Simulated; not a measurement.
# From LDA to G0W0: ZrSe2 (1T monolayer)

How far does one-shot GW move the LDA gap of ZrSe2 (1T monolayer)?

Program: an electronic-structure code. Level of theory: LDA, then G0W0 on it, plane waves, PAW. Results are calculated unless marked as measured.

### 1. Set-up

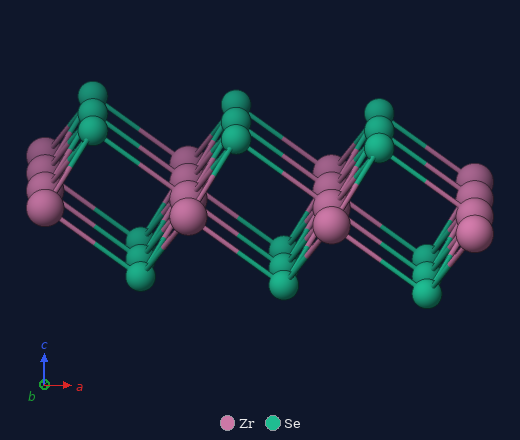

The cell as given, nearly edge on (zirconium pink, selenium teal). 3×3×1 cells are drawn. Some periodic images of atoms are drawn too.

The cell holds 3 atoms: 1 Zr and 2 Se. Its edges and angles: a = 3.790 Å, b = 3.790 Å, c = 33.500 Å, α = 90.0°, β = 90.0°, γ = 120.0°. Vacuum lies along c.

The start is a generated structure, not a measured one. The Coulomb interaction is cut off across the vacuum.

### 2. Relaxing the structure

A relaxation at this level of theory: leftover forces would pass straight into the levels.

This step: DFT, LDA, plane waves, PAW; PAW set soft_1.

The input, input.yaml:

```yaml
crystal:
  lattice:
    - [3.79, 0.0, 0.0]
    - [-1.895, 3.2822362803, 0.0]
    - [0.0, 0.0, 33.5]
  atoms:
    - { symbol: Zr, position: [0.0, 0.0, 0.5] }
    - { symbol: Se, position: [0.3333333333, 0.6666666667, 0.5471641791] }
    - { symbol: Se, position: [0.6666666667, 0.3333333333, 0.4528358209] }
  periodic: [true, true, false]
kpoints:
  mp_grid: { grid: [6, 6, 1] }
hamiltonian:
  xc: lda
  pseudopotentials: { kind: paw, paw: { folder: soft_1 }, xc_functional: pbe }
scf:
  occupations: { method: fermi_dirac, width: 0.02 }
relax:
  f_tol: 0.01
  max_steps: 100
  cell: {}
output:
  write_density: true
  write_potential: true
  elf: true
  volumetric_format: npy
```

Command:

```
$ dft run input.yaml --threads 4 --pin off --max-ram 17510MiB --backend cpu --events-out ev --progress --plain --runs-dir out
```

Numbers of over 12 decimals in the logs are rounded to 6 here.

The log of the run:

```text
Engine: dft, aarch64-unknown-linux-gnu
Pseudopotentials: kind: paw
Pseudopotential: Zr, paw, valence charge 12, recommended cutoff 420 eV (normal), soft_1/Zr.paw
Pseudopotential: Se, paw, valence charge 16, recommended cutoff 420 eV (normal), soft_1/Se.paw
Functional definition: SPW92
  exchange = slater_x
  correlation = pw_c
Crystal: 3 atoms, lattice volume = 416.729 Å³
Basis set: ecut = 420 eV, 8175 PW (Γ)
Bands: 27, of which v1, the nominal top of the filled ones, is band 22 counted from 1 (21 counted from 0)
Symmetry: 12 space group operations
Space group: P-3m1 (ITA 164), of the structure as read, at distance tolerance 7.5e-5 Å
k-points: 7 of 36
Non-local potential: Zr, projectors of the file, l = 0: 3, l = 1: 2, l = 2: 2, l = 3: 1
Non-local potential: Se, projectors of the file, l = 0: 2, l = 1: 2, l = 2: 3, l = 3: 1
PAW form: soft (Blöchl's): semilocal exchange-correlation on the pseudo side does not see the compensation charge
PAW frozen core: Zr, regenerated for the run's functional, and the local potential with it (the file was generated under x = pbe(κ = 0.804, μ = 0.219515), c = pbe(β = 0.066725))
PAW frozen core: Se, regenerated for the run's functional, and the local potential with it (the file was generated under x = pbe(κ = 0.804, μ = 0.219515), c = pbe(β = 0.066725))
PAW one-centre angular grid: Zr, 590 points (default); XC on 64 Gauss nodes
PAW one-centre angular grid: Se, 590 points (default); XC on 64 Gauss nodes
Initial density: superposition of atomic densities (neutral atoms: chi_scale 0, normalization atom)
Initial wavefunctions: pseudopotential atomic-orbital guess
Functional: x = slater, c = lda
SCF iter   1: F=—  HF=-14848.433120 eV  |F-HF|=—  |Δ(HF+E_count)|=         —  Δρ=1.69e-2  dr2=1.87e0  ethr=3.10e-3  ⟨swp⟩=14.4  Hψ=1241  notcnv=0
preconditioner: auto → Resta (q_TF=auto, 1.876 Å⁻¹)  ε∞=1.8  [insulator: Δε(μ)=1.105 eV  Ē_g=8.337 eV  σ=0.020 eV  W_gap=1.00  n_scr=20 (ndim 8)  ℏωp=7.3 eV  f_vac=0.787  D(μ)=0.00/eV (n_scr^D=0)  ε∞_Penn≈1.8  vacuum switching on, ρ_ref=5.0e-3 e/Å³]
SCF iter   2: F=—  HF=-14847.888477 eV  |F-HF|=—  |Δ(HF+E_count)|=   5.45e-1  Δρ=6.84e-3  dr2=3.78e-1  ethr=3.10e-3  ⟨swp⟩=4.1  Hψ=416  notcnv=0  defer=6
SCF iter   3: F=—  HF=-14847.841035 eV  |F-HF|=—  |Δ(HF+E_count)|=   4.74e-2  Δρ=4.44e-3  dr2=1.61e-1  ethr=8.59e-4  ⟨swp⟩=3.4  Hψ=318  notcnv=0  defer=6
SCF iter   4: F=—  HF=-14847.812664 eV  |F-HF|=—  |Δ(HF+E_count)|=   2.84e-2  Δρ=1.65e-3  dr2=7.49e-3  ethr=3.66e-4  ⟨swp⟩=3.6  Hψ=320  notcnv=0  defer=6
SCF iter   5: F=—  HF=-14847.812225 eV  |F-HF|=—  |Δ(HF+E_count)|=   4.39e-4  Δρ=2.31e-4  dr2=1.31e-4  ethr=1.70e-5  ⟨swp⟩=3.7  Hψ=419  notcnv=0  defer=5
SCF iter   6: F=—  HF=-14847.812257 eV  |F-HF|=—  |Δ(HF+E_count)|=   3.25e-5  Δρ=4.06e-5  dr2=1.51e-5  ethr=2.97e-7  ⟨swp⟩=3.3  Hψ=395  notcnv=0  defer=5
SCF iter   7: F=—  HF=-14847.812242 eV  |F-HF|=—  |Δ(HF+E_count)|=   1.58e-5  Δρ=1.81e-5  dr2=9.78e-7  ethr=3.42e-8  ⟨swp⟩=3.0  Hψ=389  notcnv=0  defer=5
SCF iter   8: F=-14847.812242 eV  HF=-14847.812242 eV  |F-HF|=4.99e-8  |Δ(HF+E_count)|=   7.56e-7  Δρ=3.52e-6  dr2=6.00e-8  ethr=2.27e-10  ⟨swp⟩=15.1  Hψ=1891  notcnv=0
SCF 1 converged in 8 iterations: F = -14847.812242 eV  dr2 = 6.00e-8
  greatest PAW one-centre occupation: 1.000 electrons in one spin orbital (limit 2), on the Se atom at site 2 (counted from 0), in its partial waves of l = 2
relax step   1: F+E_penalty+E_count = -14847.81224238 eV  Δ(F+E_penalty+E_count) = +0.000e0 eV  max|allowed force component| = 5.021e-1 eV/Å  Δτ_max = 0.0000 Å  P = -2.627 N/m  Ω = 416.729 Å³  fix = [c, alpha, beta]  reactions: c -0.000 N/m  (8 SCF iters, dr2 threshold 1.00e-7 eV, accepted)
[...]
relax step   2: F+E_penalty+E_count = -14847.73698560 eV  Δ(F+E_penalty+E_count) = +7.526e-2 eV  max|allowed force component| = 1.175e0 eV/Å  Δτ_max = 0.1325 Å  P = +2.608 N/m  Ω = 404.928 Å³  energy of the carried Pulay correction = +1.978e-4 eV  fix = [c, alpha, beta]  (7 SCF iters, dr2 threshold 3.00e-7 eV, rejected (line search))
[...]
relax step   3: F+E_penalty+E_count = -14847.86031714 eV  Δ(F+E_penalty+E_count) = -4.807e-2 eV  max|allowed force component| = 4.665e-2 eV/Å  Δτ_max = 0.0192 Å  P = -0.365 N/m  Ω = 403.720 Å³  energy of the carried Pulay correction = +2.184e-4 eV  fix = [c, alpha, beta]  reactions: c -0.000 N/m  (10 SCF iters, accepted)
[...]
relax step   4: F+E_penalty+E_count = -14847.86115226 eV  Δ(F+E_penalty+E_count) = -8.351e-4 eV  max|allowed force component| = 5.028e-3 eV/Å  Δτ_max = 0.0007 Å  P = +0.029 N/m  Ω = 401.119 Å³  energy of the carried Pulay correction = +2.629e-4 eV  fix = [c, alpha, beta]  reactions: c +0.000 N/m  (5 SCF iters, dr2 threshold 1.93e-7 eV, accepted)
[...]
relax step   5: F+E_penalty+E_count = -14847.86088817 eV  Δ(F+E_penalty+E_count) = +2.641e-4 eV  max|allowed force component| = 5.168e-3 eV/Å  Δτ_max = 0.0000 Å  P = +0.030 N/m  Ω = 401.119 Å³  fix = [c, alpha, beta]  reactions: c +0.000 N/m  stress off target by 2.97e-2 N/m on what of the cell is left free  SCF on the basis re-selected at this cell (its energy is not comparable with the rows above)  (7 SCF iters)
basis re-selected at this cell: Δ(F+E_penalty+E_count) = +2.641e-4 eV, ΔP = +0.001 N/m vs the last step (what re-selecting the basis moved, of the pressure what is left beyond the Pulay correction that the steps carried, after the strain that the cell walked since its last selection, with what the two solves' SCF thresholds leave and, on support functions, any second-order correction that the steps lacked; it is no measure of the basis error at this ecutwfc). The dense FFT grid was sized anew with the basis: this SCF ran on 25×25×225 points, the steps before it on 27×27×225, so part of this shift can come from that change (see relax.cell in the input reference). [rest of the remark cut]
WARN: The output density's exchange-correlation potential varies sharply where the density is thin. Do not read a vacuum level from v_tot or v_xc, or from such a field of the output density. On a cell that repeats whose density bears no net charge and no dipole along the vacuum's axis use v_es (v_loc + v_h of the components); under efield.dipole_correction with no amplitude use v_es + v_field, which holds any externa [...]
SCF converged after 7 iterations
Free energy (F): -14847.860888 eV
Harris-Foulkes:  -14847.860888 eV  (|F-HF|=6.91e-11)
Internal energy: -14847.860859 eV  (E = F + TS)
E sigma→0 (E₀):  -14847.860873 eV
Entropy (-TS):   -0.000030 eV (-0.010 meV/atom)
Fermi energy:    -5.537822 eV
--- Per-component energies (eV) ---
  E_band       = -1534.438631
  E_kinetic    = 540.325096
  E_local      = -104661.565913  (includes V_loc(G=0)·N_el)
  E_nonlocal   = -623.963460
  E_hartree    = 52030.542318
  E_xc         = -324.131157
  E_vxc        = -364.909375  (∫ρ·V_xc dr)
  E_paw        = -6950.016189  (= ΣΔE_a)
  E_vpaw       = -485.408615  (= ΣTr[D̂ρ^β])
  E_aug_tail   = -0.000770  (compensation charges beyond the density's cutoff)
  E_ewald      = 45136.144095
  E_core_change = 4.805120  (= ΣΔE_core)
  E_smearing   = -0.000030  (= −TS)
  E_closure    = -0.000000  (closes the sum)
  Σ components = -14847.860888   (vs F -14847.860888, Δ=0.00e0)
--- Forces (eV/Å), atoms counted from 1 ---
  atom   1  Zr     0.00000000     0.00000000     0.00000000
  atom   2  Se     0.00000000     0.00000000     0.00516768
  atom   3  Se     0.00000000    -0.00000000    -0.00516768
  max |Σ_I F_I| component: 2.31e-18 eV/Å
--- 2D stress c σ (N/m, compression-positive) ---
        0.029722      -0.000000       0.000000
       -0.000000       0.029722       0.000000
        0.000000       0.000000       0.000000
  P = ½ c Tr σ = 0.0297 N/m
--- Band table (eV; the first three rows and the last of 7) ---
  k-point 0: bands = [... 18 lower, -8.3532, -6.9952, -5.6805, -5.6805, -4.6806, -4.6806, -4.0823, -1.1828, ... 1 higher]
  k-point 1: bands = [... 18 lower, -8.2253, -7.4275, -6.4987, -6.4259, -4.7280, -3.8512, -3.5615, -2.0406, ... 1 higher]
  k-point 2: bands = [... 18 lower, -8.5908, -8.1909, -6.9454, -6.8232, -5.2018, -3.2403, -2.9845, -1.3320, ... 1 higher]
  k-point 6: bands = [... 18 lower, -9.3429, -7.9468, -7.9468, -7.8036, -3.8800, -3.2685, -3.2685, -1.1539, ... 1 higher]
  the weakly bound empty levels are not read free of the cell's end (no_gap_told)
--- Relaxed structure (4 steps of the walk, 3 accepted, 1 SCFs on fresh bases) ---
  F+E_penalty+E_count = -14847.86088817 eV   max|allowed force component| = 5.168e-3 eV/Å   (the final SCF, on the basis selected at the relaxed cell)
  cell:  # Å, volume = 401.1190 Å³
    - [3.718338, 0.0, 0]
    - [-1.859169, 3.220175, 0]
    - [0, 0, 33.5]
  atoms:
    - { symbol: Zr, position: [0, 0, 0.5] }
    - { symbol: Se, position: [0.333333, 0.666667, 0.546612] }
    - { symbol: Se, position: [0.666667, 0.333333, 0.453388] }
```

The job ended after 7.1 s (4 threads of Arm Neoverse V2, shared host; peak memory 0.71 GiB; 24 s of CPU time).

Step by step:

```csv
step,energy less that of the first step (eV),largest force component (eV/Å),volume (Å³)
1,0.0000,0.5021,416.73
2,0.0753,1.1750,404.93
3,-0.0481,0.0466,403.72
4,-0.0489,0.0050,401.12
5*,-0.0486,0.0052,401.12
```

Relaxation steps marked * repeat the geometry before them on a plane-wave basis chosen anew for their cell, so energy and pressure can jump there. Relaxation step 2 was tried and not accepted.

The run keeps the 12 symmetry operations that it works with, so distortions that break them were not tested.

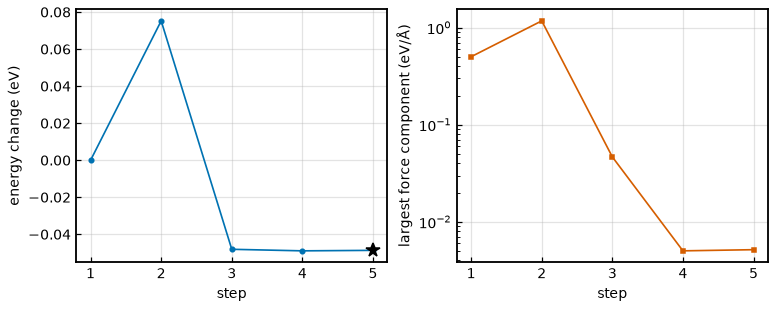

Energy and largest force along the relaxation. Stars mark steps on a basis chosen anew.

```csv
cell as run,before,after,change
a (Å),3.790,3.718,-1.9 %
b (Å),3.790,3.718,-1.9 %
```

The atoms that moved most (Å, along periodic axes as changes of fractional coordinates times the final cell, across vacuum about the mean position):

```csv
atom,dx,dy,dz,length
Se3,0.000,0.000,0.018,0.018
Se2,0.000,0.000,-0.018,0.018
```

Final coordinates:

```xyz
3
Lattice="3.7183 0.0000 0.0000 -1.8592 3.2202 0.0000 0.0000 0.0000 33.5000" Properties=species:S:1:pos:R:3
Zr    0.0000    0.0000   16.7500
Se    0.0000    2.1468   18.3115
Se    1.8592    1.0734   15.1885
```

### 3. Bands along the symmetry lines

Levels along a band path, at the cheap level, show where the edges lie and whether the meshes to come will hold them.

The cell differs from the one that the last finished run ended in (c 33.500 → 29.400 Å).

The input, input.yaml:

```yaml
crystal:
  lattice:
    - [3.7183383315, 0.0, 0.0]
    - [-1.8591691658, 3.220175455, 0.0]
    - [0.0, 0.0, 29.4]
  atoms:
    - { symbol: Zr, position: [0.0, 0.0, 0.5] }
    - { symbol: Se, position: [0.3333333333, 0.6666666667, 0.5531124718] }
    - { symbol: Se, position: [0.6666666667, 0.3333333333, 0.4468875282] }
  periodic: [true, true, false]
kpoints:
  mp_grid: { grid: [6, 6, 1] }
  band_path:
    path:
      - [0, 0, 0]
      - [0.5, 0, 0]
      - [0.3333333333333, 0.3333333333333, 0]
      - [0, 0, 0]
    npoints: 10
hamiltonian:
  xc: lda
  pseudopotentials: { kind: paw, paw: { folder: soft_1 }, xc_functional: pbe }
scf:
  occupations: { method: fermi_dirac, width: 0.02 }
  n_extra_bands: 5
output:
  eigenvalues: true
  forces: true
  stress: true
  write_density: true
  write_potential: true
  elf: true
  volumetric_format: npy
```

The log of the run:

```text
[...]
Crystal: 3 atoms, lattice volume = 352.027 Å³
Basis set: ecut = 420 eV, 6879 PW (Γ)
Bands: 27, of which v1, the nominal top of the filled ones, is band 22 counted from 1 (21 counted from 0)
Symmetry: 12 space group operations
[...]
k-points: 7 of 36
[...]
SCF iter   1: F=—  HF=-14848.470039 eV  |F-HF|=—  |Δ(HF+E_count)|=         —  Δρ=1.79e-2  dr2=1.74e0  ethr=3.10e-3  ⟨swp⟩=14.0  Hψ=1208  notcnv=0
[...]
SCF iter   8: F=-14847.860890 eV  HF=-14847.860890 eV  |F-HF|=1.17e-8  |Δ(HF+E_count)|=   3.60e-7  Δρ=3.37e-6  dr2=7.45e-8  ethr=2.27e-10  ⟨swp⟩=22.0  Hψ=2178  notcnv=0
SCF 1 converged in 8 iterations: F = -14847.860890 eV  dr2 = 7.45e-8
[...]
NSCF: frozen V_eff on 31 k-points
[...]
SCF converged after 8 iterations
Free energy (F): -14847.860890 eV
[...]
Internal energy: -14847.860861 eV  (E = F + TS)
E sigma→0 (E₀):  -14847.860875 eV
Entropy (-TS):   -0.000030 eV (-0.010 meV/atom)
Fermi energy:    -5.538004 eV
[...]
--- Forces (eV/Å), atoms counted from 1 ---
  atom   1  Zr     0.00000000     0.00000000     0.00000000
  atom   2  Se     0.00000000    -0.00000000     0.00531272
  atom   3  Se    -0.00000000     0.00000000    -0.00531272
  max |Σ_I F_I| component: 8.67e-19 eV/Å
--- 2D stress c σ (N/m, compression-positive) ---
        0.030088       0.000000       0.000000
        0.000000       0.030088       0.000000
        0.000000       0.000000       0.000000
  P = ½ c Tr σ = 0.0301 N/m
--- Band table (eV; the first three rows and the last of 7) ---
  k-point 0: bands = [... 18 lower, -8.3533, -6.9954, -5.6807, -5.6807, -4.6807, -4.6807, -4.0825, -1.1828, ... 1 higher]
  k-point 1: bands = [... 18 lower, -8.2254, -7.4277, -6.4989, -6.4260, -4.7281, -3.8513, -3.5617, -2.0408, ... 1 higher]
  k-point 2: bands = [... 18 lower, -8.5910, -8.1910, -6.9457, -6.8234, -5.2020, -3.2405, -2.9847, -1.3322, ... 1 higher]
  k-point 6: bands = [... 18 lower, -9.3431, -7.9470, -7.9470, -7.8038, -3.8801, -3.2686, -3.2686, -1.1540, ... 1 higher]
```

Wall time 2.8 s (4 threads); peak memory 0.65 GiB.

Numbers from this step:

| Item | Value |
| --- | --- |
| filled bands | 22 |
| gap | 0.2935 eV |
| valence top at | Γ |
| conduction bottom at | M |
| least direct gap | 1.0000 eV |
| cell height | 29.40 Å |
| thickness between outer atoms | 3.123 Å |
| ionisation potential (top face) | 5.681 eV |
| electron affinity (top face) | 5.387 eV |

The gap is indirect, with the least direct gap 0.71 eV higher.

The electronic bands at the labelled points (eV, zero at the top of the highest nominally filled band):

```csv
point,band 19,band 20,band 21,band 22,band 23,band 24,band 25,band 26
Γ,-2.67,-1.31,0.00,0.00,1.00,1.00,1.60,4.50
M,-2.77,-2.62,-1.61,-1.10,0.29,2.63,3.03,4.96
K,-3.66,-2.27,-2.27,-2.12,1.80,2.41,2.41,4.53
Γ,-2.67,-1.31,0.00,0.00,1.00,1.00,1.60,4.50
```

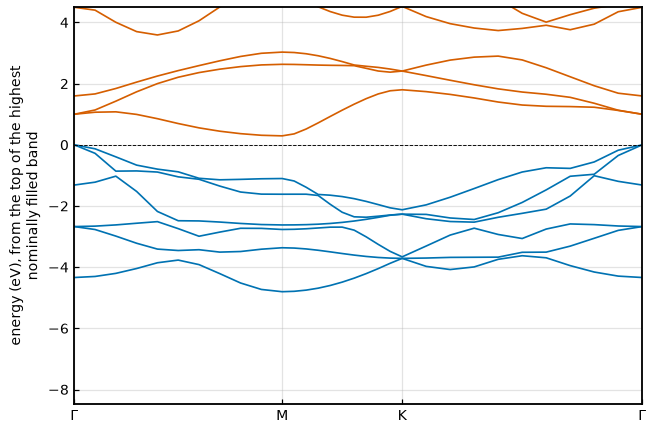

Electronic bands along the path; lines of filled and empty bands in two colours.

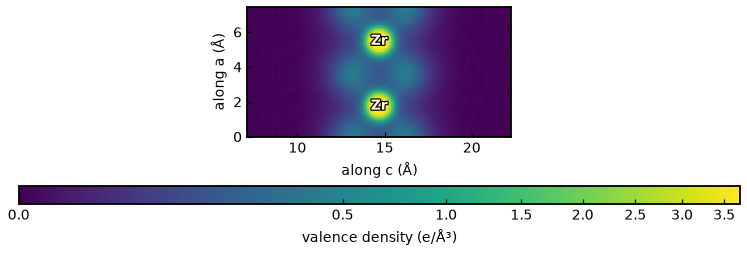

Valence density in the ca plane at fractional y = 0.000, with atoms of Zr within 0.2 Å of it. It is the smooth field of the valence electrons, not physical close to the nuclei. The map starts off the cell's origin, so that atoms lie inside it. The colour scale is stretched toward low values. The far vacuum is left out of the map.

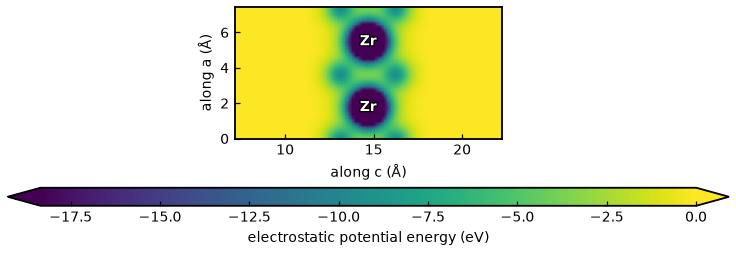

Electrostatic potential energy in the ca plane at fractional y = 0.000, with atoms of Zr within 0.2 Å of it. With pseudopotentials it is smooth inside the atoms' cores, unlike the true potential. The map starts off the cell's origin, so that atoms lie inside it. The far vacuum is left out of the map.

[end of part 1 of 2]

[Paths, hosts, dates, memory and timing lines, banners, echoed tables and standing remarks are left out of the program output.]

[Logs are printed without paths, hosts, clocks, repeated set-up lines and the standing remarks that a program may print on its own settings, such as how far it seeks lower states.]

[Runs of the session that timed out or met a known fault of the program may be left out.]

[Cells called generated may have been cut or substituted from an entry of the Crystallography Open Database or the Materials Project.]

[Hosts, paths, dates, database ids (printed as entryN), source tags and the programs' standing remarks are cut or masked in the printed files.]
